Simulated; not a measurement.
## Nudged elastic band of AlGeH₃ClF

AlGeH₃ClF, computed with RKS r2SCANh/def2-SVP.

One setting was made poor on purpose. It belongs to a series of runs on one base structure; here: band between the two ends. Figures and captions count atoms from 1; the log counts them from 0 in places.

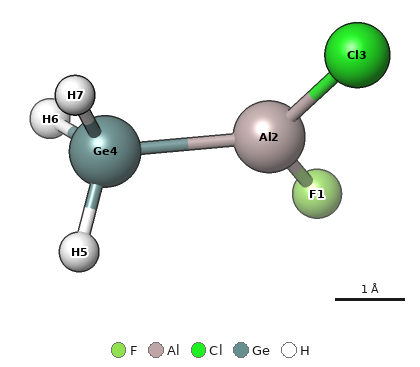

*The input geometry (ball-and-stick view, seen at a tilt; atoms are numbered from 1 in the order of the input). Sticks mark near contacts.*

## The input
```yaml
crystal:
  periodic: [false, false, false]
  atoms:
    - { symbol: F, position_ang: [1.687671, -0.559751, 1.935355] }
    - { symbol: Al, position_ang: [0.680541, -0.952577, 0.675104] }
    - { symbol: Cl, position_ang: [0.529698, -2.992955, 0.227464] }
    - { symbol: Ge, position_ang: [-0.511148, 0.805736, -0.524177] }
    - { symbol: H, position_ang: [0.474866, 1.821489, -1.117651] }
    - { symbol: H, position_ang: [-1.441264, 1.573881, 0.425282] }
    - { symbol: H, position_ang: [-1.359064, 0.236177, -1.667077] }
basis:
  gaussian: { orbitals: def2-SVP }
hamiltonian:
  xc: r2scanh
neb:
  order_check: false
  images: 5
  f_tol: 0.2
  max_iterations: 44
  final_atoms:
    - { symbol: F, position_ang: [1.69537782, -0.57806339, 1.95801813] }
    - { symbol: Al, position_ang: [0.69074572, -0.93906435, 0.68659697] }
    - { symbol: Cl, position_ang: [0.5023741, -2.97110582, 0.21397042] }
    - { symbol: Ge, position_ang: [-0.49573206, 0.81436169, -0.52617693] }
    - { symbol: H, position_ang: [0.22934588, 2.16232542, -0.43193102] }
    - { symbol: H, position_ang: [-0.65740521, 0.44646657, -2.00617667] }
    - { symbol: H, position_ang: [-1.90340625, 0.99707987, 0.0599991] }
  initial_path:
    images:
      - { positions_ang: [[1.687671, -0.559751, 1.935355], [0.680541, -0.952577, 0.675104], [0.529698, -2.992955, 0.227464], [-0.511148, 0.805736, -0.524177], [0.474866, 1.821489, -1.117651], [-1.441264, 1.573881, 0.425282], [-1.359064, 0.236177, -1.667077]] }
      - { positions_ang: [[1.61609168, -0.55506327, 1.96657756], [0.63369438, -0.90826901, 0.60884837], [0.46926862, -2.95438258, 0.04669493], [-0.47367783, 0.88365222, -0.59734326], [0.5262408, 1.89505219, -1.13551835], [-1.46880216, 1.63153439, 0.33273613], [-1.24151549, -0.06052393, -1.26769538]] }
      - { positions_ang: [[1.54451236, -0.55037554, 1.99780012], [0.58684775, -0.86396103, 0.54259273], [0.40883923, -2.91581017, -0.13407414], [-0.43620766, 0.96156844, -0.67050951], [0.5776156, 1.96861538, -1.1533857], [-1.49634031, 1.68918778, 0.24019026], [-1.12396697, -0.35722486, -0.86831375]] }
      - { positions_ang: [[1.47293305, -0.54568781, 2.02902267], [0.54000113, -0.81965304, 0.4763371], [0.34840985, -2.87723775, -0.31484322], [-0.39873749, 1.03948465, -0.74367577], [0.6289904, 2.04217857, -1.17125304], [-1.52387847, 1.74684117, 0.14764438], [-1.00641846, -0.65392578, -0.46893213]] }
      - { positions_ang: [[1.5470813, -0.55647967, 2.00535449], [0.59024932, -0.85945681, 0.54642372], [0.39973126, -2.90852711, -0.13857201], [-0.43106901, 0.96444367, -0.67117615], [0.49577556, 2.08222752, -0.92481237], [-1.23505405, 1.31338297, -0.57029597], [-1.30541439, -0.10359057, -0.29262172]] }
      - { positions_ang: [[1.62122956, -0.56727153, 1.98168631], [0.64049752, -0.89926058, 0.61651035], [0.45105268, -2.93981647, 0.03769921], [-0.46340054, 0.88940268, -0.59867654], [0.36256072, 2.12227647, -0.67837169], [-0.94622963, 0.87992477, -1.28823632], [-1.60441032, 0.44674465, -0.11631131]] }
      - { positions_ang: [[1.69537782, -0.57806339, 1.95801813], [0.69074572, -0.93906435, 0.68659697], [0.5023741, -2.97110582, 0.21397042], [-0.49573206, 0.81436169, -0.52617693], [0.22934588, 2.16232542, -0.43193102], [-0.65740521, 0.44646657, -2.00617667], [-1.90340625, 0.99707987, 0.0599991]] }
```

Machine: 2 threads of Arm Neoverse V1, 24 GiB of memory available, shared host.

Command:
```bash
dft run input.yaml --threads 2 --pin off --max-ram 3072MiB --backend cpu --events-out ev --progress --plain --runs-dir out
```

## Output
```
Engine: dft, aarch64-unknown-linux-gnu
Functional definition: r2SCANh
  parameter a = 0.1
  parameter k0 = 0.174
  parameter k1 = 0.065
  parameter a1 = 4.9479
  exchange = (1 - a)*r2scan_x(k0 = k0, k1 = k1, a1 = a1) + a*exact_x
  correlation = r2scan_c
983 factors; integrals over basis functions are off by at most 3.1e-4 eV
mean field evaluation 1: about -78386.7824 eV, gradient 3.8e1 eV
mean field evaluation 2: about -78381.3225 eV, gradient 7.0e1 eV
mean field evaluation 4: about -78389.1263 eV, gradient 1.8e0 eV
mean field evaluation 8: about -78389.1393 eV, gradient 7.2e-2 eV
mean field evaluation 16: about -78389.1393 eV, gradient 2.4e-5 eV
mean field -78389.13928043 eV, -2880.7477344887 hartree, gradient 2.4e-5 eV, S^2 0.000000; 0 other end points of the search recorded, 0 dependent functions left out
the calculation of the forces begins
reference -78389.13929073 eV, -2880.7477348674 hartree; 37, 37 occupied and 60, 60 virtual orbitals, 983 factors
983 factors; integrals over basis functions are off by at most 6.4e-4 eV
mean field evaluation 32: about -78389.1401 eV, gradient 2.6e-5 eV
mean field -78389.14008281 eV, -2880.7477639757 hartree, gradient 2.6e-5 eV, S^2 0.000000; 0 other end points of the search recorded, 0 dependent functions left out
[... from here on the field's lines of each further geometry are left out, up to the last ...]
NEB iter   1: max|band force component| = 5.208e1 eV/Å  barrier→ = 16.2472 eV  barrier← = 16.2480 eV  Δτ_max = 0.2000 Å  (181 SCF iters)
NEB iter   2: max|band force component| = 1.158e1 eV/Å  barrier→ = 6.4565 eV  barrier← = 6.4573 eV  Δτ_max = 0.2000 Å  (150 SCF iters)
NEB iter   3: max|band force component| = 6.996e0 eV/Å  barrier→ = 5.6025 eV  barrier← = 5.6033 eV  Δτ_max = 0.1980 Å  (139 SCF iters)
NEB iter   4: max|band force component| = 3.037e0 eV/Å  barrier→ = 5.0462 eV  barrier← = 5.0470 eV  Δτ_max = 0.1969 Å  (140 SCF iters)
NEB iter   5: max|band force component| = 2.409e0 eV/Å  barrier→ = 5.4519 eV  barrier← = 5.4527 eV  Δτ_max = 0.2000 Å  (158 SCF iters)
NEB iter   6: max|band force component| = 1.168e0 eV/Å  barrier→ = 4.1650 eV  barrier← = 4.1658 eV  Δτ_max = 0.2000 Å  (149 SCF iters)
NEB iter   7: max|band force component| = 1.617e0 eV/Å  barrier→ = 4.0430 eV  barrier← = 4.0438 eV  Δτ_max = 0.1019 Å  (142 SCF iters)
NEB iter   8: max|band force component| = 1.584e0 eV/Å  barrier→ = 3.6285 eV  barrier← = 3.6293 eV  Δτ_max = 0.0995 Å  (139 SCF iters)
NEB iter   9: max|band force component| = 1.856e0 eV/Å  barrier→ = 3.2227 eV  barrier← = 3.2235 eV  Δτ_max = 0.1003 Å  (140 SCF iters)
NEB iter  10: max|band force component| = 2.367e0 eV/Å  barrier→ = 2.7924 eV  barrier← = 2.7932 eV  Δτ_max = 0.1008 Å  (139 SCF iters)
NEB iter  11: max|band force component| = 2.164e0 eV/Å  barrier→ = 2.4075 eV  barrier← = 2.4083 eV  Δτ_max = 0.1018 Å  (137 SCF iters)
NEB iter  12: max|band force component| = 2.250e0 eV/Å  barrier→ = 2.2678 eV  barrier← = 2.2686 eV  Δτ_max = 0.0504 Å  (138 SCF iters)
NEB iter  13: max|band force component| = 1.411e0 eV/Å  barrier→ = 2.1165 eV  barrier← = 2.1173 eV  Δτ_max = 0.0504 Å  (135 SCF iters)
NEB iter  14: max|band force component| = 9.499e-1 eV/Å  barrier→ = 1.9973 eV  barrier← = 1.9981 eV  Δτ_max = 0.0507 Å  (135 SCF iters)
NEB iter  15: max|band force component| = 5.652e-1 eV/Å  barrier→ = 1.8997 eV  barrier← = 1.9005 eV  Δτ_max = 0.0502 Å  (132 SCF iters)
NEB iter  16: max|band force component| = 3.536e-1 eV/Å  barrier→ = 1.8261 eV  barrier← = 1.8269 eV  CI = image 4  Δτ_max = 0.0498 Å  (135 SCF iters)
NEB iter  17: max|band force component| = 3.312e-1 eV/Å  barrier→ = 1.8258 eV  barrier← = 1.8266 eV  CI = image 4  Δτ_max = 0.0502 Å  (140 SCF iters)
NEB iter  18: max|band force component| = 2.699e-1 eV/Å  barrier→ = 1.8065 eV  barrier← = 1.8073 eV  CI = image 4  Δτ_max = 0.1011 Å  (136 SCF iters)
NEB iter  19: max|band force component| = 2.864e-1 eV/Å  barrier→ = 1.7778 eV  barrier← = 1.7786 eV  CI = image 4  Δτ_max = 0.1009 Å  (139 SCF iters)
NEB iter  20: max|band force component| = 2.127e-1 eV/Å  barrier→ = 1.7612 eV  barrier← = 1.7620 eV  CI = image 4  Δτ_max = 0.0502 Å  (139 SCF iters)
the calculation of the forces begins
reference -78387.71678650 eV, -2880.6954588011 hartree; 37, 37 occupied and 60, 60 virtual orbitals, 983 factors
985 factors; integrals over basis functions are off by at most 3.6e-4 eV
mean field evaluation 896: about -78387.3835 eV, gradient 1.6e-3 eV
mean field -78387.38354269 eV, -2880.6832123171 hartree, gradient 6.0e-6 eV, S^2 0.000000; 1 other end points of the search recorded, 0 dependent functions left out
the calculation of the forces begins
reference -78387.38355266 eV, -2880.6832126834 hartree; 37, 37 occupied and 60, 60 virtual orbitals, 985 factors
NEB iter  21: max|band force component| = 1.745e-1 eV/Å  barrier→ = 1.7557 eV  barrier← = 1.7565 eV  CI = image 4  Δτ_max = 0.0000 Å  (268 SCF iters)
```

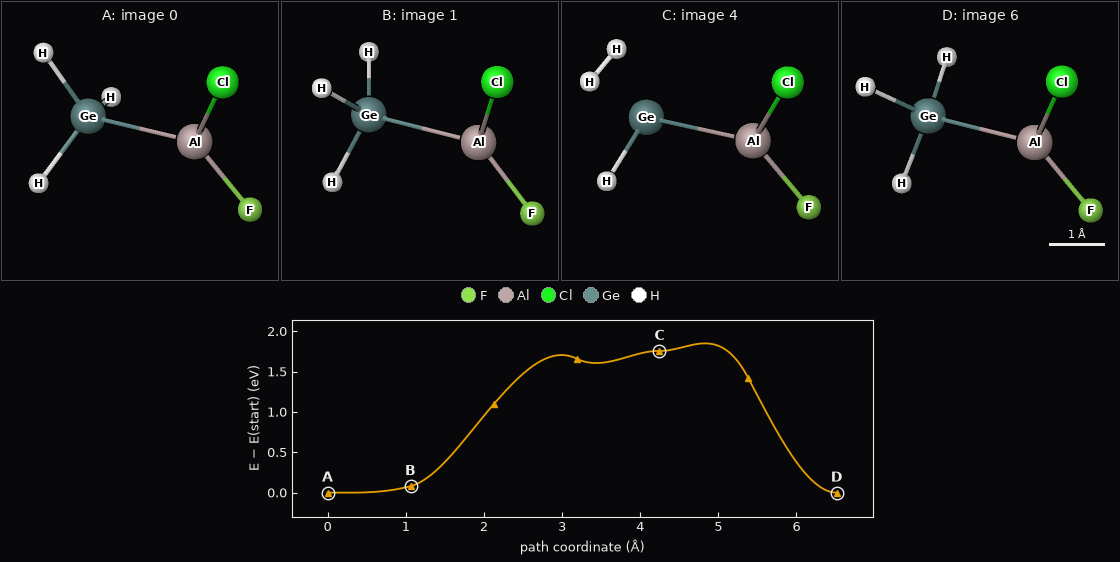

*Images of the last band (counted from 0; ball-and-stick, seen at a tilt) above the energy along the path; the line is a cubic interpolation that uses the forces.*

The highest image is number 4, 1.756 eV above the start and 1.757 eV above the end (the climbing image); the end lies 0.001 eV below the start. The path is 6.52 Å long. The band converged in 21 iterations.

```
Total energy: -78387.38355266 eV, -2880.6832126834 hartree
Atom 0 at     2.080135    -0.724361     1.639135 Å, force     0.175440     0.009049     0.121375 eV/Å
Atom 1 at     0.728110    -0.793525     0.678025 Å, force    -0.126537     0.067532    -0.052139 eV/Å
Atom 2 at     0.316162    -2.709489    -0.098660 Å, force    -0.044296    -0.021605    -0.062442 eV/Å
Atom 3 at    -0.623171     1.329145     0.521675 Å, force     0.050350     0.004391    -0.067710 eV/Å
Atom 4 at     0.407040     1.755675    -0.623162 Å, force    -0.051220    -0.023363     0.049837 eV/Å
Atom 5 at    -1.207757     0.764123    -1.324180 Å, force     0.014886    -0.074166     0.049004 eV/Å
Atom 6 at    -1.639220     0.310432    -0.838533 Å, force    -0.018624     0.038160    -0.037925 eV/Å
Dipole moment:    -0.403078     0.324810    -0.296861 e Å
this run last wrote the band of iteration 21 to [file]
```

## The last band as extended XYZ (Å, eV, eV/Å)
```
7
Properties=species:S:1:pos:R:3:forces:R:3 image=0 energy=-78389.13928
F     1.6877   -0.5598    1.9354   -0.0031  -0.0001  -0.0033
Al    0.6805   -0.9526    0.6751    0.0065  -0.0031   0.0063
Cl    0.5297   -2.9930    0.2275   -0.0019   0.0026  -0.0015
Ge   -0.5111    0.8057   -0.5242   -0.0071   0.0111  -0.0062
H     0.4749    1.8215   -1.1177    0.0011  -0.0030   0.0022
H    -1.4413    1.5739    0.4253    0.0028  -0.0032   0.0013
H    -1.3591    0.2362   -1.6671    0.0018  -0.0043   0.0012
7
Properties=species:S:1:pos:R:3:forces:R:3 image=1 energy=-78389.05904
F     2.0805   -0.7081    1.6207   -0.0103   0.0028   0.0775
Al    0.6813   -0.8949    0.7508    0.0441  -0.0364  -0.0029
Cl    0.0535   -2.8564    0.3681    0.0109  -0.0471   0.0976
Ge   -0.4898    0.8733   -0.4174   -0.0100  -0.1002  -0.1567
H     0.4308    2.0144   -0.8548   -0.0329   0.0809   0.0427
H    -1.7979    1.4175    0.1542    0.0539   0.0440   0.1751
H    -0.8971    0.0862   -1.6672   -0.0557   0.0559  -0.2333
7
Properties=species:S:1:pos:R:3:forces:R:3 image=2 energy=-78388.04601
F     1.9856   -0.7198    1.5676    0.0358  -0.0836   0.0016
Al    0.5526   -0.8485    0.7428   -0.0006  -0.0825   0.1248
Cl    0.0593   -2.7383    0.0019   -0.0335  -0.1350   0.1891
Ge   -0.4873    1.1242   -0.0071   -0.1371  -0.5397  -0.5666
H     0.5578    1.8464   -0.8584   -0.1418   0.4870   0.0569
H    -1.9366    1.3092   -0.4094   -0.2638   0.6278   0.4427
H    -0.6701   -0.0412   -1.0831    0.5410  -0.2741  -0.2486
7
Properties=species:S:1:pos:R:3:forces:R:3 image=3 energy=-78387.47854
F     1.9009   -0.6636    1.6494    0.1608  -0.1310   0.0900
Al    0.5755   -0.7672    0.6552    0.0624  -0.0576  -0.0285
Cl    0.2489   -2.6268   -0.2888   -0.0202   0.0348   0.0851
Ge   -0.4865    1.4340    0.3849   -0.0783  -0.0602  -0.0280
H     0.5990    1.5476   -0.7773   -0.1467   0.1376  -0.0155
H    -1.7085    0.7947   -0.7731    0.4080  -0.0696  -0.2124
H    -1.0679    0.2133   -0.8960   -0.3860   0.1460   0.1093
7
Properties=species:S:1:pos:R:3:forces:R:3 image=4 energy=-78387.38354
F     2.0801   -0.7244    1.6391    0.1754   0.0090   0.1214
Al    0.7281   -0.7935    0.6780   -0.1265   0.0675  -0.0521
Cl    0.3162   -2.7095   -0.0987   -0.0443  -0.0216  -0.0624
Ge   -0.6232    1.3291    0.5217    0.0503   0.0044  -0.0677
H     0.4070    1.7557   -0.6232   -0.0512  -0.0234   0.0498
H    -1.2078    0.7641   -1.3242    0.0149  -0.0742   0.0490
H    -1.6392    0.3104   -0.8385   -0.0186   0.0382  -0.0379
7
Properties=species:S:1:pos:R:3:forces:R:3 image=5 energy=-78387.71678
F     2.0384   -0.6696    1.7106    0.0606   0.0182   0.0373
Al    0.7262   -0.8563    0.7177   -0.0274  -0.1568  -0.0357
Cl    0.3315   -2.7758    0.0033   -0.0148  -0.1532   0.0557
Ge   -0.5929    0.9936    0.0175    0.1108  -0.7030  -0.9776
H     0.2501    2.1313   -0.5172   -0.3745   0.7675   0.2912
H    -0.7013    0.4490   -1.4826    0.9771  -0.5713  -0.2136
H    -1.9907    0.6597   -0.4950   -0.7317   0.7987   0.8427
7
Properties=species:S:1:pos:R:3:forces:R:3 image=6 energy=-78389.14008
F     1.6954   -0.5781    1.9580   -0.0082   0.0025  -0.0040
Al    0.6907   -0.9391    0.6866    0.0093  -0.0032  -0.0145
Cl    0.5024   -2.9711    0.2140   -0.0006  -0.0005   0.0066
Ge   -0.4957    0.8144   -0.5262    0.0008   0.0057   0.0122
H     0.2293    2.1623   -0.4319   -0.0028  -0.0066   0.0005
H    -0.6574    0.4465   -2.0062    0.0039  -0.0017   0.0009
H    -1.9034    0.9971    0.0600   -0.0024   0.0038  -0.0016
```

## Summary

| quantity | value |
| --- | --- |
| outcome | converged |
| highest image above the start | 1.756 eV |
| highest image above the end | 1.756 eV |
| wall time | 7.8 min (CPU time 15 min) |
| peak memory | 0.24 GiB |

## Notes

A deliberately poor setting: loose force. Whether the highest image is a saddle point, and of what order, was not checked.
